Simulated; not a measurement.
# Layer-resolved density of states of Y/Cu(100)

The density of states of Y/Cu(100), projected onto the atoms of each layer (PBE, 6 × 6 k-points in the plane). Symbols along the top name the layers, the dashed line is the Fermi level. The brightest or darkest 1 % of values share one colour.

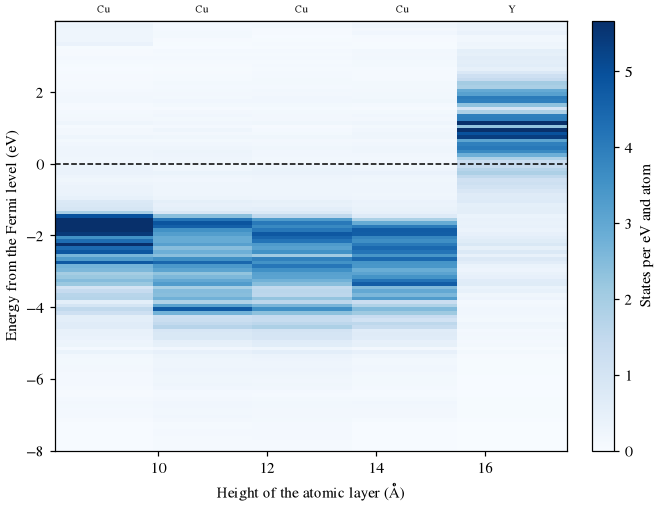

Within 1 eV of the Fermi level the Y layer at 16.5 Å (one atom a cell, where full layers have four) has the most states, 2.46 per eV and atom, and the Cu layers at 12.6 and 14.5 Å the fewest, 0.24. There is one Y atom to 26.1 Å² of surface. Y sits on the upper face alone, at bridge sites; whether it would rather sit elsewhere isn't told here. The lower face is bare.

Values given without a source come from calculations.

Cost of the run (relaxation of atoms and DOS, PBE, YCu16, 17 atoms, k-mesh 6×6×1, cutoff 420 eV): 15 min of wall time on 4 threads of Arm Neoverse V1, shared host.
